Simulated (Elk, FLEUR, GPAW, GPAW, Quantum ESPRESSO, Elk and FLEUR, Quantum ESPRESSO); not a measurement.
# MnS (Alabandite) in 4 programs: moments and magnetic orders

Wanted: the spread between GPAW, Quantum ESPRESSO, Elk and FLEUR for the moments and order energies of MnS (Alabandite).

Program: GPAW, Quantum ESPRESSO, Elk and FLEUR. Level of theory: PBE with U = 4 eV on Mn, collinear spins, no spin–orbit coupling, Fermi–Dirac smearing of 0.05 eV. Results are calculated unless marked as measured.

## Step 1: The starting structure

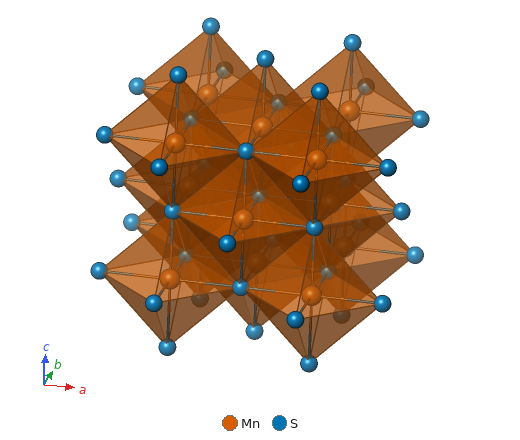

The cell as given, slightly off an axis (manganese orange, sulfur blue). This picture shows the conventional cell, with its axes. Some periodic images of atoms are drawn too.

## Step 2: GPAW (plane waves, PAW)

Plane waves with the program's own PAW setups, which fix its choice of frozen core and projectors.

Contents of order1.py:

```python
import json
import numpy as np
from ase import Atoms
from ase.parallel import paropen, parprint
from gpaw import GPAW

atoms = Atoms(['Mn', 'S'],
    cell=[[0.0, 2.6118, 2.6118],
         [2.6118, 0.0, 2.6118],
         [2.6118, 2.6118, 0.0]],
    scaled_positions=[[0.0, 0.0, 0.0],
         [0.5, 0.5, 0.5]],
    pbc=True,
    magmoms=[4.5, 0.0])
atoms.calc = GPAW(mode={'name': 'pw', 'ecut': 550},
    xc='PBE',
    kpts={'size': (8, 8, 8), 'gamma': True},
    occupations={'name': 'fermi-dirac', 'width': 0.05},
    convergence={'density': 1e-05, 'energy': 1e-05},
    maxiter=200,
    setups={'Mn': ':d,4.0'},
    symmetry={'tolerance': 1e-4},
    txt='order1.txt')
e = atoms.get_potential_energy(force_consistent=True)
res = {'free_energy': e, 'energy_sigma0': atoms.get_potential_energy(), 'fermi_energy': atoms.calc.get_fermi_level()}
res['moments'] = atoms.get_magnetic_moments().tolist()
res['total'] = atoms.get_magnetic_moment()
parprint('site moments (muB):', np.round(res['moments'], 3))
parprint(f"total moment: {res['total']:.3f} muB")
parprint(f'free energy: {e:.6f} eV')
atoms.calc.write('order1.gpw')
with paropen('results.json', 'w') as f:
    json.dump(res, f)
```

On the command line:

```sh
$ OMP_NUM_THREADS=1 mpirun -n 4 gpaw python order1.py > order1.log
```

Numbers of over 12 decimals in the logs are rounded to 6 here.

The log of the run:

```text
site moments (muB): [4.509 0.084]
total moment: 5.000 muB
free energy: -14.266682 eV

--- order1.txt ---
Input parameters:
  mode=PW(ecut=550),
  convergence={'density': 1e-05, 'energy': 1e-05},
  kpts=MonkhorstPack(size=(8, 8, 8), gamma=True),
  maxiter=200,
  occupations=Occupations(name='fermi-dirac', width=0.05),
  setups={'Mn': ':d,4.0'},
  symmetry=Symmetry(tolerance=0.0001),
  xc=XC(name='PBE')

Diagonalizing LCAO Hamiltonian
Converting LCAO to pw mode

               S

       Mn

Atoms  # Å, Bohr magnetons
|   | symbol |        x |        y |        z |    initial magnetic moments |
|---|--------|----------|----------|----------|-----------------------------|
| 0 |     Mn | 0.000000 | 0.000000 | 0.000000 | ( 0.0000,  0.0000,  4.5000) |
| 1 |      S | 2.611800 | 2.611800 | 2.611800 | ( 0.0000,  0.0000,  0.0000) |

Number of symmetries: 48

BZ-sampling:
  Number of BZ points: 512
  Number of IBZ points: 29

  Monkhorst-Pack size: [8, 8, 8]
  Monkhorst-Pack shift: [0.0625, 0.0625, 0.0625]

Plane wave coefficients: 1056
Cutoff: 550.0 eV

Spin-components: 2 (collinear spins)
Bands:           17
Projectors:      11
Spin-degeneracy: 1
Datatype:        complex128

Parallelization:
  kpt:    4
  domain: 1
  band:   1

Density:
  Valence electrons: 21.0
  Components: 2
  Grid points: [20 20 20]
  Charge: 0.0  # |e|

Potential:
  Grid points: [20 20 20]

[... setups left out ...]
Reference energy: -42371.707970  # eV

convergence criteria:
- Maximum integral of absolute [dens]ity change: 1e-05 electrons / valence electron
- Maximum [total energy] change in last 3 cyles: 1e-05 eV / valence electron
[...]
|iter:  10|  -14.266677c| -7.73c| -5.03c|  +5.0000|

Converged in 10 steps
Energy contributions relative to reference atoms: (reference = -42371.707970)

Energy contributions:
  Kinetic:          27.802485
  Coulomb:         -23.030636
  Zero:              0.135734
  External:          0.000000
  Xc:              -19.174256
  Entropy:          -0.000008
  Spinorbit:         0.000000
  ----------------------------
  Free energy:     -14.266682
  Extrapolated:    -14.266677

dipole moment: (-11.415778, -11.415778, -11.415778)  # |e|*Ang

Total magnetic moment: (0.000000, 0.000000, 4.999974)

Local magnetic moments
|        x |        y |        z |
|----------|----------|----------|
| 0.000000 | 0.000000 | 4.508892 |  # Mn   0
| 0.000000 | 0.000000 | 0.084349 |  # S    1

Fermi level: 7.096
Eigenvalues  # (at kpt = [0.000, 0.000, 0.000])
| band index |      eig [eV] | occ [0-1] |      eig [eV] | occ [0-1] |
|------------|---------------|-----------|---------------|-----------|
|          0 |       -74.798 |     1.000 |       -69.726 |     1.000 |
|        ... |               |           |               |           |
|          3 |       -43.613 |     1.000 |       -38.651 |     1.000 |
|          4 |        -7.396 |     1.000 |        -7.132 |     1.000 |
|          5 |         1.654 |     1.000 |         5.448 |     1.000 |
|          6 |         1.654 |     1.000 |         5.448 |     1.000 |
[...]
|         13 |         8.659 |     0.000 |         9.763 |     0.000 |
|         14 |        15.242 |     0.000 |        17.410 |     0.000 |
|         15 |        15.242 |     0.000 |        17.410 |     0.000 |
|         16 |        15.242 |     0.000 |        17.410 |     0.000 |

Gap: 0.721 eV
Transition (v -> c):
  (s=0, k=28, n=12, [0.50, 0.50, 0.50]) -> (s=1, k=24, n=8, [0.50, 0.50, 0.00])
Direct/indirect transitions are different
Direct gap: 2.884 eV
Transition at: (s=0->1, k=9, n=12, [0.38, 0.25, 0.25])
```

Spin moment in the augmentation sphere by atom:

| atom | spin moment in the augmentation sphere (μB) |
| --- | --- |
| Mn1 | 4.51 |
| S2 | 0.08 |

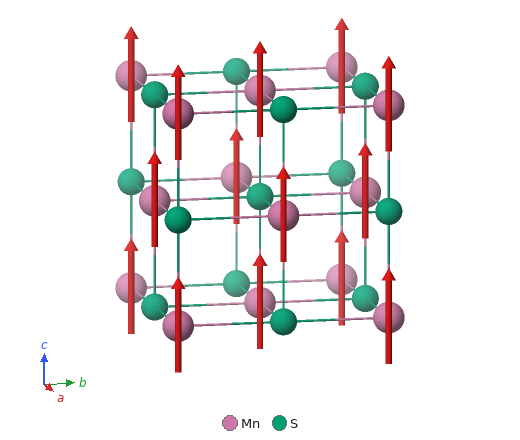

Spin moment in the augmentation sphere as arrows, the longest 4.51 μB. Up and down stand for the sign. Arrows give size and sign along the axis of quantisation, drawn up and down the page. Some periodic images of atoms are drawn too.

The run ends ferromagnetic, with a net moment of 5.00 μB a cell.

## Step 3: Quantum ESPRESSO: the parallel start

Plane waves with published pseudopotentials, named in the input.

Contents of pw.in:

```
&CONTROL
  calculation = 'scf'
  prefix = 'pwscf'
  outdir = './tmp'
  pseudo_dir = './pseudo'
  disk_io = 'nowf'
/
&SYSTEM
  ibrav = 0
  celldm(1) = 8
  nat = 2
  ntyp = 2
  ecutwfc = 40
  ecutrho = 280
  nbnd = 19
  occupations = 'smearing'
  smearing = 'fd'
  degauss = 0.00367493
  nspin = 2
  starting_magnetization(1) = 0.3
  starting_magnetization(2) = 0
/
&ELECTRONS
  conv_thr = 4d-09
  electron_maxstep = 150
  mixing_beta = 0.3
/
ATOMIC_SPECIES
Mn     54.9380 mn_pbe_v1.5.uspp.F.UPF
S      32.0600 s_pbe_v1.4.uspp.F.UPF
CELL_PARAMETERS alat
   0.0000000000000    0.6169483365372    0.6169483365372
   0.6169483365372    0.0000000000000    0.6169483365372
   0.6169483365372    0.6169483365372    0.0000000000000
ATOMIC_POSITIONS crystal
Mn      0.0000000000    0.0000000000    0.0000000000
S       0.5000000000    0.5000000000    0.5000000000
K_POINTS automatic
8 8 8 0 0 0
HUBBARD {ortho-atomic}
U Mn-3d 4.0000
```

On the command line:

```sh
$ OMP_NUM_THREADS=1 mpirun -n 4 pw.x -nk 4 -in pw.in > pw.out
```

The log of the run:

```text
Program PWSCF v.7.5 starts
     [... lines left out ...]
     number of atoms/cell      =            2
     [... lines left out ...]
     number of electrons       =        21.00
     number of Kohn-Sham states=           19
     kinetic-energy cutoff     =      40.0000  Ry
     charge density cutoff     =     280.0000  Ry
     scf convergence threshold =      4.0E-09
     [... lines left out ...]
     48 Sym. Ops., with inversion, found
     [... lines left out ...]
     number of k points=    29  Fermi-Dirac smearing, width (Ry)=  0.0037
     [... lines left out ...]
     iteration # 11     ecut=    40.00 Ry     beta= 0.30
     [... lines left out ...]
     Magnetic moment per site  (integrated on atomic sphere of radius R)
     atom   1 (R=0.254)  charge= 13.1455  magn=  4.5142
     atom   2 (R=0.254)  charge=  4.7371  magn=  0.1119
     [... lines left out ...]
     Tr[ns(  1)] (up, down, total) =   4.97277  0.25791  5.23068
     [... lines left out ...]
     the Fermi energy is    10.4713 ev
!    total energy              =    -235.32655466 Ry
     estimated scf accuracy    <          1.3E-09 Ry
     smearing contrib. (-TS)   =      -0.00000013 Ry
     [... lines left out ...]
     total magnetization       =     5.00 Bohr mag/cell
     absolute magnetization    =     5.00 Bohr mag/cell
     convergence has been achieved in  11 iterations
   JOB DONE.
```

It took 6.6 s on 4 MPI ranks of Intel Xeon Platinum 8488C (Sapphire Rapids), shared host; peak memory 0.35 GiB.

The run ends ferromagnetic, with a net moment of 5 μB a cell, as in GPAW.

## Step 4: Elk (all-electron APW+lo)

An all-electron run has no pseudopotential and relaxes the core; its errors come from the basis and the angular cutoffs instead.

Contents of elk.in:

```
tasks
  0

xctype
  20

rgkmax
  7.0

nempty
  12

swidth
  0.001837

reducebf
  0.6

epsengy
  1e-05

maxscl
  100

lmaxi
  3

lmaxo
  10

lmaxapw
  10

spinpol
  .true.

sppath
  './'

avec
  0.00000000000 4.93558669230 4.93558669230
  4.93558669230 0.00000000000 4.93558669230
  4.93558669230 4.93558669230 0.00000000000

atoms
  2
  'Mn.in'
  1
  0.0000000000 0.0000000000 0.0000000000   0.000000 0.000000 -0.450000
  'S.in'
  1
  0.5000000000 0.5000000000 0.5000000000   0.000000 0.000000 0.000000

ngridk
  8 8 8

dft+u
  1 1
  1 2 0.146997 0.000000
```

On the command line:

```sh
$ OMP_NUM_THREADS=4 elk
```

The log of the run:

```text
┌─────────────────────────┐
│ Elk code version 11.2.3 │
└─────────────────────────┘

All units are atomic (Hartree, Bohr, etc.)

┌─────────────────────────────────────────────────┐
│ Ground-state run starting from atomic densities │
└─────────────────────────────────────────────────┘

Lattice vectors :
   0.000000000       4.935586692       4.935586692
   4.935586692       0.000000000       4.935586692
   4.935586692       4.935586692       0.000000000

Species : 1 (Mn)
 muffin-tin radius :    2.400000000
 atomic positions (lattice), magnetic fields (Cartesian) :
  1 :   0.00000000  0.00000000  0.00000000    0.00000000  0.00000000 -0.45000000

Species : 2 (S)
 muffin-tin radius :    2.200000000
 atomic positions (lattice), magnetic fields (Cartesian) :
  1 :   0.50000000  0.50000000  0.50000000    0.00000000  0.00000000  0.00000000

Total number of atoms per unit cell :    2
Total muffin-tin volume :    102.5080739
 ratio of muffin-tin to unit cell volume :   0.4262964577

Spin treatment :
 spin-polarised
 global magnetic field (Cartesian) :    0.000000000       0.000000000       0.000000000
 collinear magnetisation in z-direction

Number of Bravais lattice symmetries :   48
Number of crystal symmetries         :   48
Crystal has inversion symmetry
Real symmetric eigensolver will be used

k-point grid :      8     8     8
k-point offset :    0.000000000       0.000000000       0.000000000
k-point set is reduced with full crystal symmetry group
Total number of k-points :       29

Muffin-tin radius times maximum |G+k| :    7.000000000
 using average radius
Maximum |G+k| for APW functions       :    3.043478261
Maximum (1/2)|G+k|²                   :    4.631379962
Maximum |G| for potential and density :    12.00000000
[...]
Energies :
 Fermi                       :     0.235756
 sum of occupied eigenvalues :     -897.92540563590
 electron kinetic            :      1573.9547324742
 core electron kinetic       :      1441.6803071088
 Coulomb                     :     -3054.0395739820
 Coulomb potential           :     -2370.6763987387
 nuclear-nuclear             :     -248.75714354596
 electron-nuclear            :     -3246.6430041032
 Hartree                     :      441.36057366718
 Madelung                    :     -1868.7013746126
 xc potential                :     -100.80136963635
 xc effective B-field        :    -0.402369
 external B-field            :      0.000000
 exchange                    :     -76.349174588337
 correlation                 :     -1.739750
 DFT+U                       :     0.329982
 electron entropic           :    -0.62796758206906E-06
 total energy                :     -1557.8437849108
 (external B-field energy excluded from total)

Density of states at Fermi energy :   0.2324843228E-01
 (states/Hartree/unit cell)

Estimated indirect band gap :   0.2354306872E-01
 from k-point 5 to k-point 21
Estimated direct band gap   :   0.9760029513E-01
 at k-point 11

Charges :
 core                        :    20.00000000
 valence                     :    21.00000000
 interstitial                :    2.940356129
 muffin-tins (core leakage)
  species : 1 (Mn)
   atom 1                    :    23.44077860     ( -0.2246776045E-06)
  species : 2 (S)
   atom 1                    :    14.61886528     (  0.7082641928E-04)
 total in muffin-tins        :    38.05964387
 total calculated charge     :    40.99993324
 total charge                :    41.00000000
 error                       :   0.6676251346E-04

Moments :
 interstitial                :   0.2821166962
 muffin-tins
  species : 1 (Mn)
   atom 1                    :    4.615393268
  species : 2 (S)
   atom 1                    :   0.1024466505
 total in muffin-tins        :    4.717839918
 total moment                :    4.999956614

┌──────────────────────────────┐
│ Self-consistent loop stopped │
└──────────────────────────────┘

Wrote STATE.OUT
```

The run ends ferromagnetic, with a net moment of 5.00 μB a cell, as in GPAW.

(Continued in part 2 of 2.)

[Logs and program files are shortened in this print: banners, set-up blocks, solver, clock and traceback lines can be left out without a mark of their own.]

[Logs are printed without paths, hosts, clocks, repeated set-up lines and the standing remarks that a program may print on its own settings, such as how far it seeks lower states.]

[Hosts, paths, dates, database ids (printed as entryN), source tags and the programs' standing remarks are cut or masked in the printed files.]

[Where a cell is said to come from a database of computed structures, the database is the Materials Project.]
